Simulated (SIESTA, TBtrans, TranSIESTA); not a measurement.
# 2 layers of 2H-WTe2 between Y(111) leads, the lead typed as fcc: electron transport, part 2 of 4

Aim: how much does the transmission of 2 layers of 2H-WTe2 between Y(111) leads, the lead typed as fcc hang on the level of theory, and what does each level cost? The current runs along the third cell vector; the first and last atoms are layers of the leads.

SIESTA 5.4.2, TranSIESTA 5.4.2 and TBtrans 5.4.2; PBE, numerical atomic orbitals (DZP), PseudoDojo norm-conserving files converted to PSML; other levels are named step by step (the session's first sound run).

So far. Step 2 (The electrode): SIESTA lists orbital radii in bohr. The longest on the lead's atoms, 8.24 bohr, is 4.36 Å, so two such orbitals overlap up to 8.73 Å; the nearest atoms of layers two apart are 11.87 Å apart. The projectors of the pseudopotentials let the Hamiltonian reach a little farther than the overlap. Step 3 (The junction at zero bias, case PBE, DZP): The open region is not held to a fixed charge; it ends 4.5e-4 electron under neutrality, which is small.

**4. Transmission at zero bias, case PBE, DZP**

This step: PBE, numerical atomic orbitals (DZP), PseudoDojo norm-conserving files converted to PSML; open system by non-equilibrium Green functions (TBtrans 5.4.2).

With the Hamiltonian fixed, the transmission follows on an energy grid along the real axis; no further self-consistency is needed.

The input, TBT.fdf:

```
TS.Voltage 0 eV
%block TBT.k
  14 0 0 0.0
  0 14 0 0.0
  0 0 1 0.0
%endblock TBT.k
%block TBT.Contour.line
  from -1.02 eV to 1.02 eV
  delta 0.04 eV
  method mid-rule
%endblock TBT.Contour.line
TBT.T.Bulk true
TBT.DOS.Gf true
TBT.T.Eig 0
TBT.Elecs.Eta 0.0001 eV
%include DEV.fdf
```

Launch:

```console
OMP_NUM_THREADS=1 mpirun -n 2 tbtrans TBT.fdf > dzp.tbt0.out
```

Log:

```text
[set-up: chosen lines alone; mixer, timer, moment and ruler lines and repeats of a warning are left out throughout]
                           *  WELCOME TO TBtrans  *
reinit: Reading from file TBT.fdf
reinit: System Label: DEV
tbt: Number of transport k-points = 100
tbt: Electronic temperature (reference)             =  300.0000 K
tbt: No applied bias
tbt:           >> Electrodes <<
tbt: >> Left
tbt:   Chemical shift                               =    0.000000 eV
tbt:   Electronic temperature                       =  300.000000 K
tbt:   Electrode self-energy imaginary Eta          =  0.1000E-03 eV
tbt: >> Right
tbt:   Chemical shift                               =    0.000000 eV
tbt:   Electronic temperature                       =  300.000000 K
tbt:   Electrode self-energy imaginary Eta          =  0.1000E-03 eV
ts:              >> TBtrans contour <<
 Left principal cell is perfect!
 Right principal cell is perfect!
Region (13): [A]-device
  [ 4 -- 16 ]
  [ 1 -- 3 ]
  [ 4 -- 5 ]
  [ 17 -- 19 ]
  [ 15 -- 16 ]
Region (6): [TRI] device region
tbt: [memory] sum of electrode and sparse: 7.033 MB
tbt: Estimated file size of DEV.TBT.nc: 7.012 MB
[...]
Currents (ensure entire Fermi function window):
Left -> Right, V [V] / I [A]:  0.00000     V /  0.00000     A
Left -> Right, V [V] / P [W]:  0.00000     V /  0.00000     W
```

Wall time 61 s (2 MPI ranks of Arm Neoverse V1, shared host); peak memory 0.17 GiB.

Numbers from this step:

* transmission at the Fermi level: 0.2705
* open channels of the lead: 1.055
* conductance: 0.2604 G₀
* conductance per area: 1.82e14 S/m²

One spin. Table of transmission by energy, zero at the Fermi level:

```csv
energy (eV),transmission
-1.000,0.00916
-0.880,0.0187
-0.760,0.0145
-0.640,0.00399
-0.520,0.00129
-0.400,0.00962
-0.280,0.0371
-0.160,0.0787
-0.040,0.270
0.000,0.270
0.040,0.249
0.080,0.295
0.160,0.221
0.200,0.276
0.280,0.139
0.360,0.272
0.400,0.213
0.520,0.241
0.640,0.318
0.760,0.550
0.800,0.588
0.880,0.429
1.000,0.404
```

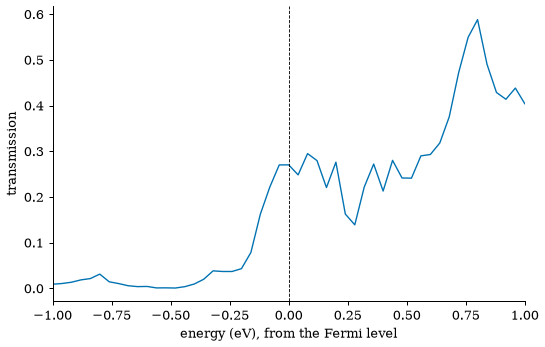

Transmission, plotted against energy.

At the mean Fermi level; k in fractions of b1, b2. Transmission by k, the first 40 of 100 rows:

```csv
k1,k2,weight,t
-0.4286,-1.43e-17,0.0102,3.48e-4
-0.3571,3.73e-18,0.0102,0.07784
-0.2857,-4.08e-18,0.0102,0.2394
-0.2143,-7.16e-18,0.0102,0.06916
-0.1429,-2.04e-18,0.0102,2.15e-13
-0.07143,-1.02e-18,0.0102,3.36e-16
0,0,0.005102,3.14e-17
0.5,1.60e-17,0.005102,8.14e-4
-0.4286,0.07143,0.0102,2.89e-5
-0.3571,0.07143,0.0102,0.05822
-0.2857,0.07143,0.0102,0.5305
-0.2143,0.07143,0.0102,0.03066
-0.1429,0.07143,0.0102,0.1318
-0.07143,0.07143,0.0102,1.22e-14
0,0.07143,0.0102,3.36e-16
0.07143,0.07143,0.0102,3.36e-16
0.1429,0.07143,0.0102,1.22e-14
0.2143,0.07143,0.0102,0.1317
0.2857,0.07143,0.0102,0.03083
0.3571,0.07143,0.0102,0.5304
0.4286,0.07143,0.0102,0.05832
0.5,0.07143,0.0102,2.89e-5
-0.4286,0.1429,0.0102,0.001755
-0.3571,0.1429,0.0102,0.15
-0.2857,0.1429,0.0102,0.9952
-0.2143,0.1429,0.0102,0.07965
-0.1429,0.1429,0.0102,0.8679
-0.07143,0.1429,0.0102,0.1318
0,0.1429,0.0102,2.15e-13
0.07143,0.1429,0.0102,1.22e-14
0.1429,0.1429,0.0102,2.15e-13
0.2143,0.1429,0.0102,0.1318
0.2857,0.1429,0.0102,0.8683
0.3571,0.1429,0.0102,0.07965
0.4286,0.1429,0.0102,0.995
0.5,0.1429,0.0102,0.1502
-0.4286,0.2143,0.0102,0.06094
-0.3571,0.2143,0.0102,0.06094
-0.2857,0.2143,0.0102,0.9656
-0.2143,0.2143,0.0102,0.9869
```

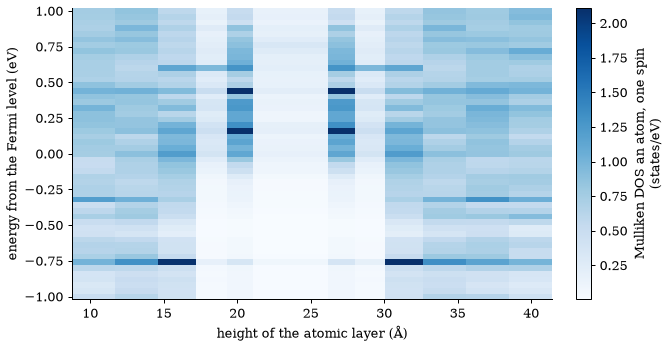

Mulliken DOS an atom, one spin over height of the atomic layer and energy from the Fermi level.

One spin. The open channels of the lead by energy, zero at the Fermi level:

```csv
energy (eV),open channels of the lead
-1.000,0.856
-0.880,0.688
-0.760,0.779
-0.640,0.749
-0.520,0.413
-0.400,0.657
-0.280,1.02
-0.160,0.994
-0.040,0.994
0.000,1.05
0.040,1.12
0.160,0.780
0.280,0.993
0.400,1.09
0.520,1.13
0.640,1.18
0.760,1.20
0.880,1.26
1.000,1.23
```

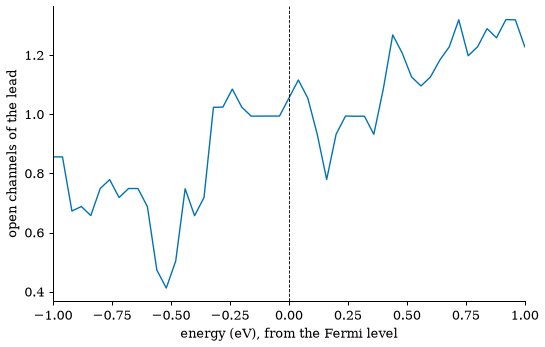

Open channels of the lead, plotted against energy.

One spin; device region. Table of density of states, device by energy, zero at the Fermi level; read off at these points:

```csv
energy (eV),"density of states, device (states/eV)"
-1.000,3.97
-0.880,3.37
-0.760,11.4
-0.640,4.29
-0.520,2.58
-0.400,4.78
-0.280,5.02
-0.160,5.82
-0.040,7.44
0.000,10.00
0.040,9.01
0.160,12.0
0.280,8.45
0.320,10.0
0.400,7.79
0.440,13.0
0.520,6.69
0.600,10.6
0.640,7.67
0.760,8.02
0.880,8.20
1.000,7.03
```

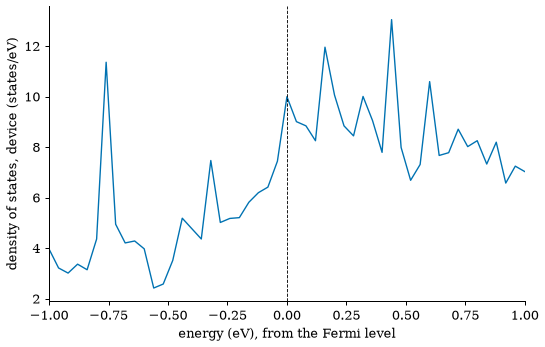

Density of states, device, plotted against energy.

The conductance is 0.260 G0. By hand: With G0 = 2e²/h = 77.48 µS, G = 0.260 × 77.48 µS = 20.2 µS, a resistance of 49.6 kΩ a cell. Per area that is a resistance of 0.00550 Ω µm², or 4.13 fΩ m² once the contact resistance of the lead's 1.046 channels (thermal mean) is taken off.

**5. The junction at zero bias, case periodic cell**

This step: PBE, numerical atomic orbitals (DZP), PseudoDojo norm-conserving files converted to PSML; periodic run of the junction (SIESTA 5.4.2).

Changed here: periodic cell. A periodic run needs no contour and no self-energies in its cycle; at zero bias it agrees with the open one where the leads screen well.

The input, DEV.fdf:

```
SystemLabel DEV
NumberOfAtoms 19
NumberOfSpecies 3
%block ChemicalSpeciesLabel
  1 39 Y
  2 52 Te
  3 74 W
%endblock ChemicalSpeciesLabel
LatticeConstant 1.0 Ang
%block LatticeVectors
  3.577960 0.000000 0.000000
  1.788980 3.098605 0.000000
  0.000000 0.000000 50.196708
%endblock LatticeVectors
AtomicCoordinatesFormat Ang
%block AtomicCoordinatesAndAtomicSpecies
  0.000000 0.000000 1.460696 1
  1.788980 1.032868 4.382089 1
  3.577960 2.065736 7.303481 1
  0.000000 0.000000 10.224873 1
  1.788980 1.032868 13.146266 1
  3.577960 2.065736 16.067658 1
  0.000000 0.000000 18.367658 2
  1.788980 1.032868 20.177658 3
  0.000000 0.000000 21.987658 2
  1.788980 1.032868 25.287658 2
  0.000000 0.000000 27.097658 3
  1.788980 1.032868 28.907658 2
  3.577960 2.065736 31.207658 1
  0.000000 0.000000 34.129050 1
  1.788980 1.032868 37.050443 1
  3.577960 2.065736 39.971835 1
  0.000000 0.000000 42.893227 1
  1.788980 1.032868 45.814620 1
  3.577960 2.065736 48.736012 1
%endblock AtomicCoordinatesAndAtomicSpecies
XC.Functional GGA
XC.Authors PBE
PAO.BasisSize DZP
PAO.EnergyShift 0.01 Ry
PAO.SplitNorm 0.15
Mesh.Cutoff 300 Ry
ElectronicTemperature 300 K
Spin non-polarized
MaxSCFIterations 200
SCF.MustConverge true
SCF.DM.Tolerance 0.0001
SCF.H.Tolerance 0.001 eV
SCF.Mixer.Method Pulay
SCF.Mixer.Weight 0.05
SCF.Mixer.History 10
WriteMullikenPop 1
%block kgrid.MonkhorstPack
  8 0 0 0.0
  0 8 0 0.0
  0 0 2 0.0
%endblock kgrid.MonkhorstPack
%block TS.Elecs
  Left
  Right
%endblock TS.Elecs
%block TS.Elec.Left
  HS ELEC.TSHS
  DM-init bulk
  chemical-potential Left
  semi-inf-direction -A3
  electrode-position 1
  bulk true
  Eta 0.0001 eV
  Out-of-core true
  tbt.Out-of-core false
%endblock TS.Elec.Left
%block TS.Elec.Right
  HS ELEC.TSHS
  DM-init bulk
  chemical-potential Right
  semi-inf-direction +A3
  electrode-position end -1
  bulk true
  Eta 0.0001 eV
  Out-of-core true
  tbt.Out-of-core false
%endblock TS.Elec.Right
%block TS.ChemPots
  Left
  Right
%endblock TS.ChemPots
%block TS.ChemPot.Left
  mu V/2
  contour.eq
    begin
      C-Left
      T-Left
    end
%endblock TS.ChemPot.Left
%block TS.Contour.C-Left
  part circle
  from -100.0 eV + V/2 to -10 kT + V/2
  points 40
  method g-legendre
%endblock TS.Contour.C-Left
%block TS.Contour.T-Left
  part tail
  from prev to inf
  points 10
  method g-fermi
%endblock TS.Contour.T-Left
%block TS.ChemPot.Right
  mu -V/2
  contour.eq
    begin
      C-Right
      T-Right
    end
%endblock TS.ChemPot.Right
%block TS.Contour.C-Right
  part circle
  from -100.0 eV - V/2 to -10 kT - V/2
  points 40
  method g-legendre
%endblock TS.Contour.C-Right
%block TS.Contour.T-Right
  part tail
  from prev to inf
  points 10
  method g-fermi
%endblock TS.Contour.T-Right
TS.Elecs.Neglect.Principal true
TS.Contours.Eq.Pole 2.5 eV
%block TS.Contours.nEq
  neq
%endblock TS.Contours.nEq
%block TS.Contour.nEq.neq
  part line
  from -|V|/2 - 5 kT to |V|/2 + 5 kT
  delta 0.02 eV
  method mid-rule
%endblock TS.Contour.nEq.neq
Diag.ParallelOverK true
SaveElectrostaticPotential true
DM.UseSaveDM true
SolutionMethod diagon
TS.HS.Save true
```

Launch:

```console
OMP_NUM_THREADS=1 mpirun -n 2 siesta DEV.fdf > periodic.scf0.out
```

Log:

```text
[...]
initatomlists: Number of atoms, orbitals, and projectors:     19   357   370
siesta: k-grid: Number of k-points = 77
Attempting to read DM from file... Failed...
InitMesh: MESH = 36 x 36 x 540 = 699840
[...]
iscf     Eharris(eV)        E_KS(eV)     FreeEng(eV)     dDmax    Ef(eV) dHmax(eV)
[...]
scf:   42   -29958.512313   -29958.512310   -29958.566988  0.000033 -3.921456  0.001862
   scf:   43   -29958.512314   -29958.512312   -29958.566989  0.000044 -3.921465  0.001669
   scf:   44   -29958.512319   -29958.512316   -29958.566989  0.000046 -3.921469  0.001449
   scf:   45   -29958.512319   -29958.512318   -29958.566990  0.000028 -3.921470  0.000758
[...]
SCF Convergence by DM+H criterion
max |DM_out - DM_in|         :     0.0000279382
max |H_out - H_in|      (eV) :     0.0007578720
SCF cycle converged after 45 iterations
siesta:         Total =  -29958.512318
siesta:         Fermi =      -3.921470
Job completed
```

It took 7.4 min on 2 MPI ranks; peak memory 0.87 GiB.

Counted from each run's Fermi level, the end layer's on-site energies lie 0.0019 eV from those of the bulk electrode, a small step on average. The largest force on an atom between the electrode layers is 1.6 eV/Å, so this geometry lies well off its minimum at this level.

**6. T(E) at 0 V, case periodic cell**

This step: PBE, numerical atomic orbitals (DZP), PseudoDojo norm-conserving files converted to PSML; Hamiltonian of the periodic cell between leads' self-energies (TBtrans 5.4.2).

Changes to TBT.fdf since step 4:

```diff
@@ -1,2 +1,3 @@
 TS.Voltage 0 eV
+TBT.HS DEV.TSHS
 %block TBT.k
```

Launch:

```console
OMP_NUM_THREADS=1 mpirun -n 2 tbtrans TBT.fdf > periodic.tbt0.out
```

Log:

```text
[set-up: chosen lines alone; mixer, timer, moment and ruler lines and repeats of a warning are left out throughout]
                           *  WELCOME TO TBtrans  *
reinit: Reading from file TBT.fdf
reinit: System Label: DEV
tbt: Number of transport k-points = 100
tbt: Electronic temperature (reference)             =  300.0000 K
tbt: No applied bias
tbt:           >> Electrodes <<
tbt: >> Left
tbt:   Chemical shift                               =    0.000000 eV
tbt:   Electronic temperature                       =  300.000000 K
[...]
tbt:   Electronic temperature                       =  300.000000 K
tbt:   Electrode self-energy imaginary Eta          =  0.1000E-03 eV
ts:              >> TBtrans contour <<
 Left principal cell is perfect!
 Right principal cell is perfect!
Region (13): [A]-device
  [ 4 -- 16 ]
  [ 1 -- 3 ]
  [ 4 -- 5 ]
  [ 17 -- 19 ]
  [ 15 -- 16 ]
Region (6): [TRI] device region
tbt: [memory] sum of electrode and sparse: 7.033 MB
tbt: Estimated file size of DEV.TBT.nc: 7.012 MB
[...]
Currents (ensure entire Fermi function window):
Left -> Right, V [V] / I [A]:  0.00000     V /  0.00000     A
Left -> Right, V [V] / P [W]:  0.00000     V /  0.00000     W
```

Wall time 61 s (2 MPI ranks); peak memory 0.2 GiB.

One spin. The transmission by energy, zero at the Fermi level:

```csv
energy (eV),transmission
-1.000,0.00915
-0.840,0.0216
-0.680,0.00598
-0.520,0.00133
-0.400,0.00966
-0.240,0.0372
-0.080,0.222
0.000,0.270
0.080,0.295
0.200,0.277
0.240,0.163
0.360,0.272
0.400,0.213
0.520,0.241
0.680,0.376
0.800,0.589
0.840,0.491
1.000,0.404
```

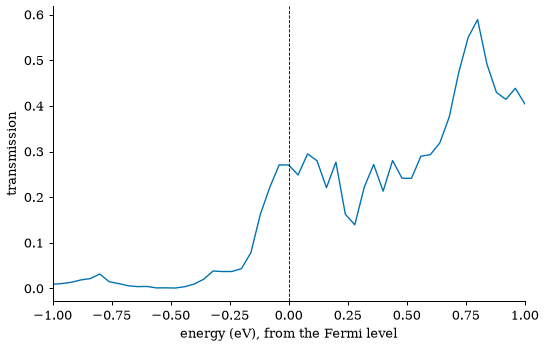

Transmission against energy.

The conductance is 0.261 G0, within 0.5 % of that of the case PBE, DZP. Per area that is a resistance of 0.00549 Ω µm², or 4.12 fΩ m² once the contact resistance of the lead's 1.046 channels (thermal mean) is taken off.

**7. Self-consistent junction, 0 V, case basis SZ**

This step: PBE, numerical atomic orbitals (SZ), PseudoDojo norm-conserving files converted to PSML; open system by non-equilibrium Green functions (TranSIESTA 5.4.2).

Changed here: basis SZ. A smaller basis is cheaper as a rule and a larger one more complete; the conductance shows what that is worth. The electrode was run again at this level first.

Changes to DEV.fdf since step 5:

```diff
@@ -38,3 +38,3 @@
 XC.Authors PBE
-PAO.BasisSize DZP
+PAO.BasisSize SZ
 PAO.EnergyShift 0.01 Ry
@@ -46,4 +46,6 @@
 SCF.MustConverge true
-SCF.DM.Tolerance 0.0001
-SCF.H.Tolerance 0.001 eV
+SCF.DM.Tolerance 0.002
+SCF.H.Tolerance 0.03 eV
+TS.SCF.DM.Tolerance 0.0001
+TS.SCF.H.Tolerance 2.205e-04 Ry
 SCF.Mixer.Method Pulay
@@ -141,3 +143,5 @@
 DM.UseSaveDM true
-SolutionMethod diagon
-TS.HS.Save true
+SolutionMethod transiesta
+TS.Voltage 0 eV
+TS.SCF.dQ.Converge false
+TS.Contours.nEq.Eta 0.005 eV
```

Launch:

```console
OMP_NUM_THREADS=1 mpirun -n 2 siesta DEV.fdf > sz.scf0.out
```

Log:

```text
[...]
initatomlists: Number of atoms, orbitals, and projectors:     19   186   370
siesta: k-grid: Number of k-points = 77
ts: Voltage                                         =    0.0000 Volts
Attempting to read DM, EDM from TSDE file... Failed...
Attempting to read DM from file... Failed...
InitMesh: MESH = 36 x 36 x 540 = 699840
[...]
iscf     Eharris(eV)        E_KS(eV)     FreeEng(eV)     dDmax    Ef(eV) dHmax(eV)
[...]
ts-scf:   12   -32585.367248   -32585.367482   -32585.367482  0.000028 -3.608292  0.013779
[...]
ts-scf:   14   -32585.367983   -32585.367820   -32585.367820  0.000044 -3.608292  0.004206
ts-q:   168.593    32.591     0.410    32.591     0.408  0.962E-03
ts-scf:   15   -32585.367399   -32585.367627   -32585.367627  0.000009 -3.608292  0.001671
[...]
SCF Convergence by DM+H criterion
max |DM_out - DM_in|         :     0.0000087683
max |H_out - H_in|      (eV) :     0.0016710909
     Q(TS) - Q(dev)          :     0.0009620666
SCF cycle converged after 15 iterations
Total charge                  [Q]  :    235.00096
Excess charge                [dQ]  :  9.62067E-04
siesta:         Total =  -29932.006817
siesta:         Fermi =      -3.608292
Job completed
```

Elapsed: 1.8 min, on 2 MPI ranks; peak memory 0.6 GiB.

The open region is not held to a fixed charge; it ends 9.6e-4 electron over neutrality, which is small. The largest force on an atom between the electrode layers and over 3 Å from them is 2.3 eV/Å, so this geometry lies well off its minimum at this level.

**8. Transmission at zero bias, case basis SZ**

This step: PBE, numerical atomic orbitals (SZ), PseudoDojo norm-conserving files converted to PSML; open system by non-equilibrium Green functions (TBtrans 5.4.2).

Changes to TBT.fdf since step 6:

```diff
@@ -1,3 +1,2 @@
 TS.Voltage 0 eV
-TBT.HS DEV.TSHS
 %block TBT.k
```

Launch:

```console
OMP_NUM_THREADS=1 mpirun -n 2 tbtrans TBT.fdf > sz.tbt0.out
```

Log:

```text
[set-up: chosen lines alone; mixer, timer, moment and ruler lines and repeats of a warning are left out throughout]
                           *  WELCOME TO TBtrans  *
reinit: Reading from file TBT.fdf
reinit: System Label: DEV
tbt: Number of transport k-points = 100
tbt: Electronic temperature (reference)             =  300.0000 K
tbt: No applied bias
tbt:           >> Electrodes <<
tbt: >> Left
tbt:   Chemical shift                               =    0.000000 eV
tbt:   Electronic temperature                       =  300.000000 K
[...]
tbt:   Electronic temperature                       =  300.000000 K
tbt:   Electrode self-energy imaginary Eta          =  0.1000E-03 eV
ts:              >> TBtrans contour <<
 Left principal cell is perfect!
 Right principal cell is perfect!
Region (13): [A]-device
  [ 4 -- 16 ]
  [ 1 -- 3 ]
  [ 4 -- 5 ]
  [ 17 -- 19 ]
  [ 15 -- 16 ]
Region (6): [TRI] device region
tbt: [memory] sum of electrode and sparse: 1.636 MB
tbt: Estimated file size of DEV.TBT.nc: 3.684 MB
[...]
Currents (ensure entire Fermi function window):
Left -> Right, V [V] / I [A]:  0.00000     V /  0.00000     A
Left -> Right, V [V] / P [W]:  0.00000     V /  0.00000     W
```

It took 13 s on 2 MPI ranks; peak memory 0.2 GiB.

One spin. Transmission against energy, zero at the Fermi level:

```csv
energy (eV),transmission
-1.000,0.00363
-0.840,0.00131
-0.680,0.00105
-0.520,8.3e-4
-0.400,0.00673
-0.240,0.0165
-0.080,0.0593
0.000,0.240
0.080,0.304
0.240,0.0910
0.400,0.163
0.520,0.183
0.640,0.257
0.680,0.250
0.840,0.312
0.960,0.388
1.000,0.345
```

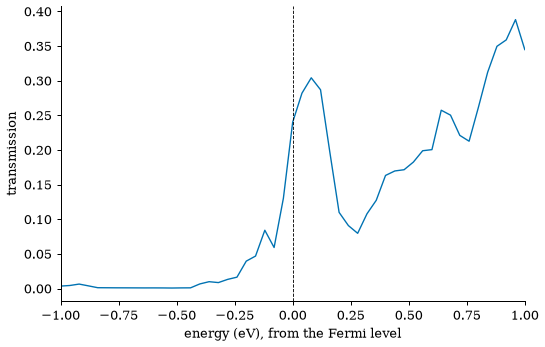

Transmission, plotted against energy.

The conductance is 0.210 G0, 19 % under that of the case PBE, DZP. That is a thermal mean; T at the Fermi level itself gives 0.240 G0. Per area that is a resistance of 0.00681 Ω µm², or 5.56 fΩ m² once the contact resistance of the lead's 1.145 channels (thermal mean) is taken off.

**9. The junction at zero bias, case basis DZ**

This step: PBE, numerical atomic orbitals (DZ), PseudoDojo norm-conserving files converted to PSML; open system by non-equilibrium Green functions (TranSIESTA 5.4.2).

Changed here: basis DZ. A smaller basis is cheaper as a rule and a larger one more complete; the conductance shows what that is worth. The electrode was run again at this level first.

Changes to DEV.fdf since step 7:

```diff
@@ -38,3 +38,3 @@
 XC.Authors PBE
-PAO.BasisSize SZ
+PAO.BasisSize DZ
 PAO.EnergyShift 0.01 Ry
```

Launch:

```console
OMP_NUM_THREADS=1 mpirun -n 2 siesta DEV.fdf > dz.scf0.out
```

Log:

```text
[...]
initatomlists: Number of atoms, orbitals, and projectors:     19   292   370
siesta: k-grid: Number of k-points = 77
ts: Voltage                                         =    0.0000 Volts
Attempting to read DM, EDM from TSDE file... Failed...
Attempting to read DM from file... Failed...
InitMesh: MESH = 36 x 36 x 540 = 699840
[...]
iscf     Eharris(eV)        E_KS(eV)     FreeEng(eV)     dDmax    Ef(eV) dHmax(eV)
[...]
ts-scf:   17   -32521.986906   -32521.988018   -32521.988018  0.000107 -4.705344  0.002975
[...]
ts-scf:   19   -32521.991105   -32521.990013   -32521.990013  0.000042 -4.705344  0.003050
ts-q:   168.540    32.529     0.467    32.529     0.465  0.106E-02
ts-scf:   20   -32521.988322   -32521.989152   -32521.989152  0.000069 -4.705344  0.002321
[...]
SCF Convergence by DM+H criterion
max |DM_out - DM_in|         :     0.0000688867
max |H_out - H_in|      (eV) :     0.0023214068
     Q(TS) - Q(dev)          :     0.0010632211
SCF cycle converged after 20 iterations
Total charge                  [Q]  :    235.00106
Excess charge                [dQ]  :  1.06322E-03
siesta:         Total =  -29950.537092
siesta:         Fermi =      -4.705344
Job completed
```

Elapsed: 5.6 min, on 2 MPI ranks; peak memory 0.71 GiB.

The open region is not held to a fixed charge; it ends 0.0011 electron over neutrality, which is small. The largest force on an atom between the electrode layers and over 3 Å from them is 1.9 eV/Å, so this geometry lies well off its minimum at this level.

(Part 2 of 4 ends here.)

[Logs are printed without paths, hosts, clocks, repeated set-up lines and the standing remarks that a program may print on its own settings, such as how far it seeks lower states.]

[Hosts, paths, dates, database ids (printed as entryN), source tags and the programs' standing remarks are cut or masked in the printed files.]

[The hand estimate by Mott's formula is printed only where it lies within 25 % of the full integral.]
